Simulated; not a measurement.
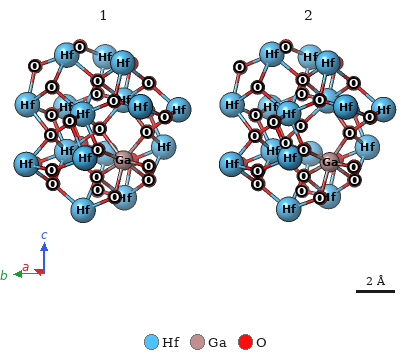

Two geometries of a defect cell of composition Hf$_{31}$GaO$_{64}$ (cell charge −1), drawn at one scale. One is the start of a relaxation, the other its converged end. Style: ball-and-stick. Shown: the atoms within 5.0 Å of the atom that moves most (axes of the cell of the calculation (origin shifted)), from a free direction.

Level of theory: DFT, PBEsol, PAW, plane waves. Settings: plane-wave cutoff 420 eV; k-point mesh 1 × 1 × 1; mesh shifted by (0.25, 0.25, 0.25); no spin polarisation; atoms relaxed in a fixed cell; force threshold 0.03 eV/Å; at most 80 steps.

Q: Which of the two is the end point?

A: Structure 2 is the relaxed one. The largest move is that of an O atom, 0.28 Å along [1 1 1]. By element the largest moves are O 0.28 Å, Ga 0.17 Å, Hf 0.10 Å. The cell stays as it was. Near-neighbour distances that change, for instance: Ga–O 2.238 → 2.662 Å, Ga–O 2.095 → 1.921 Å, Hf–O 2.275 → 2.112 Å, Hf–O 2.196 → 2.319 Å. Bond angles that change, for instance: O–Ga–O 116.6° → 108.0°, Hf–O–Ga 109.0° → 116.5°, Hf–O–Hf 100.2° → 107.5°. Over 5 geometry steps the energy falls by 1.278 eV per cell of the calculation. Largest force component: 1.6 eV/Å at the start, 0.016 eV/Å at the end.

Limits of the set-up: the cell is charged, on a uniform background, and energies carry no finite-size correction.

Run time: the PBEsol relaxation behind this (96 atoms in its input) took 6.5 s on one NVIDIA GB200 GPU, with 8 threads of Arm Neoverse V2. The command was `dft run in.yaml --threads 8 --pin off --max-ram 118750MiB --runs-dir r --events-out ev --progress --plain --backend cuda --devices 0, --max-vram 170GiB`. The host was shared, and the program was a development build.
